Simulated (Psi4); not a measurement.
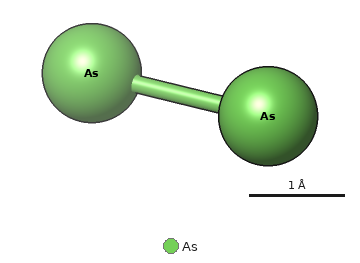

**Figure 1.** The input geometry (ball-and-stick view, seen at a tilt). Bond lengths as drawn: As–As 2.09 Å.

**Excited-state calculation, with input and output: As₂**

- system: As₂
- method: TDHF/cc-pVDZ, RHF (Psi4 1.11)

The geometry comes from this level: PBE0-D4/def2-TZVP.

## The input (calc.in)
```python
memory 1600 MB

molecule {
  0 1
  As     0.000000     0.000000     0.002480
  As     0.000000     0.000000     2.091490
  symmetry c1
}

set {
  basis     cc-pVDZ
  reference rhf
  puream    true
  scf_type  pk
  save_jk   true
}

from psi4.driver.procrouting.response.scf_response import tdscf_excitations
e, wfn = energy('scf', return_wfn=True)
states = tdscf_excitations(wfn, states=12, tda=False)
print_variables()
```

Launch command:
```bash
psi4 -n 1 calc.in calc.out
```

## What the program printed
```
Psi4 1.11 release

   => Loading Basis Set <=

    Name: CC-PVDZ
    Role: ORBITAL
    Keyword: BASIS

         ---------------------------------------------------------
                                   SCF
                              RHF Reference
                        1 Threads,   1525 MiB Core
         ---------------------------------------------------------

  ==> Geometry <==

    Molecular point group: c1
    Full point group: D_inf_h

    Geometry (in Angstrom), charge = 0, multiplicity = 1:

       Center              X                  Y                   Z               Mass
    ------------   -----------------  -----------------  -----------------  -----------------
         AS           0.000000000000     0.000000000000    -1.044505000000    74.921594570000
         AS           0.000000000000     0.000000000000     1.044505000000    74.921594570000

  Running in c1 symmetry.

  Rotational constants: A = ************  B =      0.10312  C =      0.10312 [cm^-1]
  Rotational constants: A = ************  B =   3091.42806  C =   3091.42806 [MHz]
  Nuclear repulsion =  275.859848645832244

  Charge       = 0
  Multiplicity = 1
  Electrons    = 66
  Nalpha       = 33
  Nbeta        = 33

  ==> Algorithm <==

  SCF Algorithm Type is PK.
  DIIS enabled.
  MOM disabled.
  Fractional occupation disabled.
  Guess Type is SAD.
  Energy threshold   = 1.00e-06
  Density threshold  = 1.00e-06
  Integral threshold = 1.00e-12

  ==> Primary Basis <==

  Basis Set: CC-PVDZ
    Blend: CC-PVDZ
    Number of shells: 22
    Number of basis functions: 54
    Number of Cartesian functions: 58
    Spherical Harmonics?: true
    Max angular momentum: 2

  ==> Integral Setup <==

  Using in-core PK algorithm.
   Calculation information:
      Number of atoms:                   2
      Number of AO shells:              22
      Number of primitives:            180
      Number of atomic orbitals:        58
      Number of basis functions:        54

      Integral cutoff                 1.00e-12
      Number of threads:                 1

  Performing in-core PK
  Using 2206710 doubles for integral storage.
  We computed 32120 shell quartets total.
  Whereas there are 32131 unique shell quartets.

  ==> DiskJK: Disk-Based J/K Matrices <==

    J tasked:                  Yes
    K tasked:                  Yes
    wK tasked:                  No
    Memory [MiB]:             1144
    Schwarz Cutoff:          1E-12

  Minimum eigenvalue in the overlap matrix is 1.1664297526E-02.
  Reciprocal condition number of the overlap matrix is 3.8828913613E-03.
    Using symmetric orthogonalization.

  ==> Pre-Iterations <==

  SCF Guess: Superposition of Atomic Densities via on-the-fly atomic UHF (no occupation information).

   -------------------------
    Irrep   Nso     Nmo
   -------------------------
     A         54      54
   -------------------------
    Total      54      54
   -------------------------

  ==> Iterations <==

                        Total Energy        Delta E     RMS |[F,P]|

   @RHF iter SAD: -4460.47245473153725   -4.46047e+03   0.00000e+00
   @RHF iter   1: -4467.84556728816642   -7.37311e+00   2.07342e-02 DIIS/ADIIS
   @RHF iter   2: -4468.32572877068014   -4.80161e-01   4.81608e-03 DIIS/ADIIS
   @RHF iter   3: -4468.34744805836453   -2.17193e-02   3.40651e-04 DIIS/ADIIS
   @RHF iter   4: -4468.34775356521186   -3.05507e-04   8.38936e-05 DIIS
   @RHF iter   5: -4468.34777739840320   -2.38332e-05   1.40698e-05 DIIS
   @RHF iter   6: -4468.34777824208504   -8.43682e-07   1.44640e-06 DIIS
   @RHF iter   7: -4468.34777825037327   -8.28823e-09   2.31512e-07 DIIS
  Energy and wave function converged.

  ==> Post-Iterations <==

    Orbital Energies [Eh]
    ---------------------

    Doubly Occupied:

       1A   -432.652375     2A   -432.652374     3A    -56.370957
       4A    -56.370951     5A    -50.217163     6A    -50.217163
       7A    -50.217162     8A    -50.217162     9A    -50.216043
      10A    -50.216042    11A     -8.064510    12A     -8.064269
      13A     -5.916784    14A     -5.916784    15A     -5.916598
      16A     -5.916598    17A     -5.915283    18A     -5.913842
      19A     -2.147368    20A     -2.142865    21A     -2.142865
      22A     -2.141897    23A     -2.141897    24A     -2.141885
      25A     -2.141885    26A     -2.135961    27A     -2.135961
      28A     -2.132036    29A     -0.863908    30A     -0.605527
      31A     -0.376910    32A     -0.340030    33A     -0.340030

    Virtual:

      34A      0.015611    35A      0.015611    36A      0.183531
      37A      0.378045    38A      0.480295    39A      0.490641
      40A      0.490641    41A      0.541799    42A      0.584710
      43A      0.584710    44A      0.607252    45A      0.607252
      46A      0.609815    47A      0.609815    48A      0.693962
      49A      0.735024    50A      0.735024    51A      0.948461
      52A      0.975073    53A      0.975073    54A      1.323962

    Final Occupation by Irrep:
              A
    DOCC [    33 ]
    NA   [    33 ]
    NB   [    33 ]

  @RHF Final Energy: -4468.34777825037327

   => Energetics <=

    Nuclear Repulsion Energy =            275.8598486458322441
    One-Electron Energy =               -6778.6089373518352659
    Two-Electron Energy =                2034.4013104556297549
    Total Energy =                      -4468.3477782503732669

Computation Completed

Properties will be evaluated at   0.000000,   0.000000,   0.000000 [a0]

Properties computed using the SCF density matrix

 Multipole Moments:

 ------------------------------------------------------------------------------------
     Multipole            Electronic (a.u.)      Nuclear  (a.u.)        Total (a.u.)
 ------------------------------------------------------------------------------------

 L = 1.  Multiply by 2.5417464519 to convert [e a0] to [Debye]
 Dipole X            :          0.0000000            0.0000000            0.0000000
 Dipole Y            :         -0.0000000            0.0000000           -0.0000000
 Dipole Z            :          0.0000000            0.0000000            0.0000000
 Magnitude           :                                                    0.0000000

 ------------------------------------------------------------------------------------

	total time  =          7 seconds =       0.12 minutes

******************************************************************************************
**********                               WARNING                                **********
**********       The names of excited state variables changed between 1.5       **********
**********     and 1.6. For a quick solution, remove the symmetry specifier     **********
**********   from the variable name. For full details, see 'Notes on Psivars'   **********
**********                        in the documentation.                         **********
******************************************************************************************

         ---------------------------------------------------------
                         TDSCF excitation energies
         ---------------------------------------------------------

  ==> Options <==

     Residual threshold  : 1.0000e-04
     Initial guess       : denominators
     Reference           : RHF
     Solver type         : RPA (Hamiltonian)

  ==> Requested Excitations <==

      12 singlet states with A symmetry

  ==> Seeking the lowest 12 singlet states with A symmetry

                        Generalized Hamiltonian Solver

  ==> Options <==

    Max number of iterations        = 60
    Eigenvector tolerance           = 1.0000e-04
    Max number of expansion vectors = 2400

  => Iterations <=
                              Max[D[value]]     Max[|R|]   # vectors
  HamiltonianSolver iter   1:   4.66525e-01  1.87568e-01     48
  HamiltonianSolver iter   2:   1.15285e-02  3.43239e-02     72
  HamiltonianSolver iter   3:   1.24615e-04  3.07604e-03     96
  HamiltonianSolver iter   4:   7.70286e-07  3.32009e-04    118
  HamiltonianSolver iter   5:   6.69575e-09  9.34764e-05    130      Converged

******************************************************************************************
**********                               WARNING                                **********
**********  Length-gauge rotatory strengths are **NOT** gauge-origin invariant  **********
******************************************************************************************

                                    Excitation Energy         Total Energy        Oscillator Strength             Rotatory Strength
     #   Sym: GS->ES (Trans)        au              eV              au          au (length)    au (velocity)    au (length)    au (velocity)
    ---- -------------------- --------------- --------------- --------------- --------------- --------------- --------------- ---------------
     1        A->A (1 A)       0.08100         2.20422        -4468.26677      0.0000          0.0000          0.0000          0.0000
     2        A->A (1 A)       0.10439         2.84049        -4468.24339      0.0000          0.0000         -0.0000         -0.0000
     3        A->A (1 A)       0.10439         2.84049        -4468.24339      0.0000          0.0000          0.0000          0.0000
     4        A->A (1 A)       0.13861         3.77188        -4468.20916      0.0000          0.0000         -0.0000         -0.0000
     5        A->A (1 A)       0.13861         3.77188        -4468.20916      0.0000          0.0000          0.0000         -0.0000
     6        A->A (1 A)       0.20921         5.69279        -4468.13857      0.3034          0.2428          0.0000          0.0000
     7        A->A (1 A)       0.28435         7.73747        -4468.06343      0.0000          0.0000          0.0000          0.0000
     8        A->A (1 A)       0.28435         7.73747        -4468.06343      0.0000          0.0000         -0.0000         -0.0000
     9        A->A (1 A)       0.37744         10.27053       -4467.97034      2.8656          2.7282          0.0000          0.0000
     10       A->A (1 A)       0.39945         10.86955       -4467.94833      0.1551          0.2074          0.0000          0.0000
     11       A->A (1 A)       0.39945         10.86955       -4467.94833      0.1551          0.2074         -0.0000         -0.0000
     12       A->A (1 A)       0.46472         12.64568       -4467.88306      0.5078          0.4110         -0.0000         -0.0000

Contributing excitations and de-excitations
Only contributions with abs(coeff) > 1.00e-01 will be printed:

Excited State    1 (1 A):   0.08100 au   562.49 nm f = 0.0000
  Sums of squares: Xssq =  1.102991e+00; Yssq =  1.029906e-01; Xssq - Yssq =  1.000000e+00
     32a  ->  34a     0.420499 (17.682%)
     32a  ->  35a    -0.608405 (37.016%)
     33a  ->  34a     0.608405 (37.016%)
     33a  ->  35a     0.420499 (17.682%)
     32a  <-  34a    -0.127331 ( 1.621%)
     32a  <-  35a     0.184231 ( 3.394%)
     33a  <-  34a    -0.184231 ( 3.394%)
     33a  <-  35a    -0.127331 ( 1.621%)

Excited State    2 (1 A):   0.10439 au   436.49 nm f = 0.0000
  Sums of squares: Xssq =  1.028647e+00; Yssq =  2.864724e-02; Xssq - Yssq =  1.000000e+00
     32a  ->  34a     0.714977 (51.119%)
     33a  ->  35a    -0.714977 (51.119%)
     32a  <-  34a     0.117211 ( 1.374%)
     33a  <-  35a    -0.117211 ( 1.374%)

Excited State    3 (1 A):   0.10439 au   436.49 nm f = 0.0000
  Sums of squares: Xssq =  1.028647e+00; Yssq =  2.864724e-02; Xssq - Yssq =  1.000000e+00
     32a  ->  35a    -0.714977 (51.119%)
     33a  ->  34a    -0.714977 (51.119%)
     32a  <-  35a    -0.117211 ( 1.374%)
     33a  <-  34a    -0.117211 ( 1.374%)

Excited State    4 (1 A):   0.13861 au   328.71 nm f = 0.0000
  Sums of squares: Xssq =  1.014574e+00; Yssq =  1.457374e-02; Xssq - Yssq =  1.000000e+00
     31a  ->  34a    -0.825135 (68.085%)
     31a  ->  35a    -0.564006 (31.810%)

Excited State    5 (1 A):   0.13861 au   328.71 nm f = 0.0000
  Sums of squares: Xssq =  1.014574e+00; Yssq =  1.457374e-02; Xssq - Yssq =  1.000000e+00
     31a  ->  34a     0.564006 (31.810%)
     31a  ->  35a    -0.825135 (68.085%)

Excited State    6 (1 A):   0.20921 au   217.79 nm f = 0.3034
  Sums of squares: Xssq =  1.048567e+00; Yssq =  4.856715e-02; Xssq - Yssq =  1.000000e+00
     31a  ->  36a    -0.382841 (14.657%)
     32a  ->  34a    -0.547048 (29.926%)
     32a  ->  35a    -0.378092 (14.295%)
     33a  ->  34a     0.378092 (14.295%)
     33a  ->  35a    -0.547048 (29.926%)
     31a  <-  36a    -0.101029 ( 1.021%)
     32a  <-  34a     0.102091 ( 1.042%)
     33a  <-  35a     0.102091 ( 1.042%)

Excited State    7 (1 A):   0.28435 au   160.24 nm f = 0.0000
  Sums of squares: Xssq =  1.011048e+00; Yssq =  1.104789e-02; Xssq - Yssq =  1.000000e+00
     32a  ->  36a    -0.913925 (83.526%)
     33a  ->  36a    -0.395648 (15.654%)

Excited State    8 (1 A):   0.28435 au   160.24 nm f = 0.0000
  Sums of squares: Xssq =  1.011048e+00; Yssq =  1.104789e-02; Xssq - Yssq =  1.000000e+00
     32a  ->  36a     0.395648 (15.654%)
     33a  ->  36a    -0.913925 (83.526%)

Excited State    9 (1 A):   0.37744 au   120.72 nm f = 2.8656
  Sums of squares: Xssq =  1.049757e+00; Yssq =  4.975673e-02; Xssq - Yssq =  1.000000e+00
     30a  ->  38a    -0.126369 ( 1.597%)
     31a  ->  36a    -0.921356 (84.890%)
     32a  ->  34a     0.243360 ( 5.922%)
     32a  ->  35a     0.168199 ( 2.829%)
     33a  ->  34a    -0.168199 ( 2.829%)
     33a  ->  35a     0.243360 ( 5.922%)
     32a  <-  34a    -0.119215 ( 1.421%)
     33a  <-  35a    -0.119215 ( 1.421%)

Excited State   10 (1 A):   0.39945 au   114.07 nm f = 0.1551
  Sums of squares: Xssq =  1.004877e+00; Yssq =  4.876952e-03; Xssq - Yssq =  1.000000e+00
     30a  ->  34a     0.224696 ( 5.049%)
     30a  ->  35a     0.928233 (86.162%)
     32a  ->  37a     0.200600 ( 4.024%)
     33a  ->  37a     0.178991 ( 3.204%)

Excited State   11 (1 A):   0.39945 au   114.07 nm f = 0.1551
  Sums of squares: Xssq =  1.004877e+00; Yssq =  4.876947e-03; Xssq - Yssq =  1.000000e+00
     30a  ->  34a    -0.928233 (86.162%)
     30a  ->  35a     0.224696 ( 5.049%)
     32a  ->  37a    -0.178991 ( 3.204%)
     33a  ->  37a     0.200599 ( 4.024%)

Excited State   12 (1 A):   0.46472 au   98.04 nm f = 0.5078
  Sums of squares: Xssq =  1.003561e+00; Yssq =  3.561142e-03; Xssq - Yssq =  1.000000e+00
     30a  ->  35a    -0.243086 ( 5.909%)
     32a  ->  37a     0.710106 (50.425%)
     32a  ->  43a    -0.110735 ( 1.226%)
     33a  ->  37a     0.633643 (40.150%)
     33a  ->  42a    -0.110735 ( 1.226%)

******************************************************************************************
**********                               WARNING                                **********
**********       The names of excited state variables changed between 1.5       **********
**********     and 1.6. For a quick solution, remove the symmetry specifier     **********
**********   from the variable name. For full details, see 'Notes on Psivars'   **********
**********                        in the documentation.                         **********
******************************************************************************************

  Variable Map:
  ----------------------------------------------------------------------------
  "CURRENT ENERGY"           =>   -4468.347778250373
  "CURRENT REFERENCE ENERGY" =>   -4468.347778250373
  "DD SOLVATION ENERGY"      =>       0.000000000000
  "HF KINETIC ENERGY"        =>    4466.430253949378
  "HF POTENTIAL ENERGY"      =>   -8934.778032199752
  "HF TOTAL ENERGY"          =>   -4468.347778250373
  "HF VIRIAL RATIO"          =>       2.000429319208
  "NUCLEAR REPULSION ENERGY" =>     275.859848645832
  "ONE-ELECTRON ENERGY"      =>   -6778.608937351835
  "PCM POLARIZATION ENERGY"  =>       0.000000000000
  "PE ENERGY"                =>       0.000000000000
  "SCF ITERATION ENERGY"     =>   -4468.347778250373
  "SCF ITERATIONS"           =>       7.000000000000
  "SCF TOTAL ENERGY"         =>   -4468.347778250373
  "TWO-ELECTRON ENERGY"      =>    2034.401310455630

  Array Variable Map:
  ----------------------------------------------------------------------------
  "CURRENT DIPOLE"           =>       0.000000000000 ... 0.000000000001 1 by 3
  "SCF DIPOLE"               =>       0.000000000000 ... 0.000000000001 1 by 3
  "SCF TOTAL ENERGIES"       =>   -4460.472454731537 ... -4468.347778250373 1 by 8

    Psi4 run time: 0:00:07.94
```

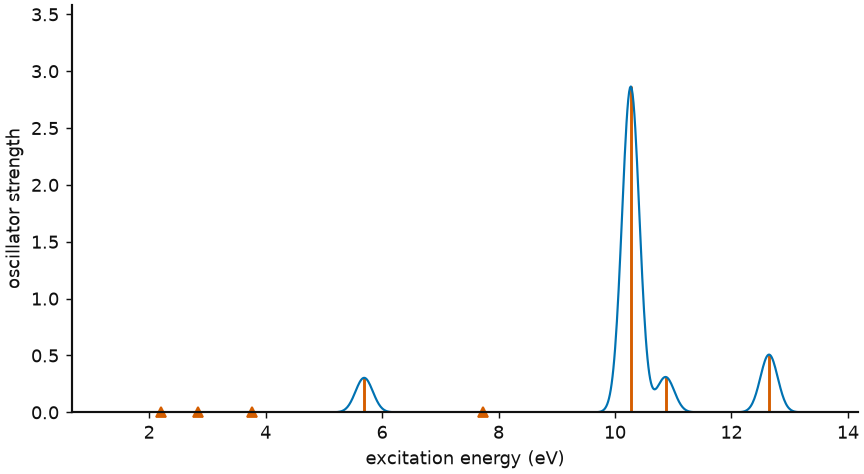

**Figure 2.** Computed excitations as sticks (degenerate states added up, dark ones marked on the axis), with a Gaussian envelope of 0.35 eV full width at half maximum, scaled to the tallest. Of the 12 states the lowest lies at 2.20 eV (f = 0.000); the strongest line is at 10.27 eV, or 121 nm (f = 2.866).

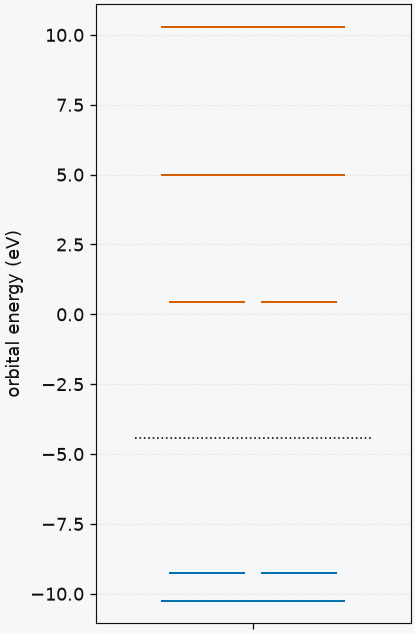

**Figure 3.** Orbital energies near the frontier; the dotted line parts filled from empty levels, and levels within 0.02 eV of each other stand side by side. Highest filled −9.25 eV, lowest empty 0.42 eV, 9.67 eV apart.

## Summary

- outcome: converged
- total energy: −4468.347778 hartree
- basis functions: 54
- HOMO: −9.25 eV
- LUMO: 0.42 eV
- dipole moment: 0.00 D
- lowest excitation: 2.20 eV
- hardware: 1 thread of AMD EPYC (Zen 5), 16 GiB of memory available, shared host
- wall time: 8.7 s
- peak memory: 0.39 GiB
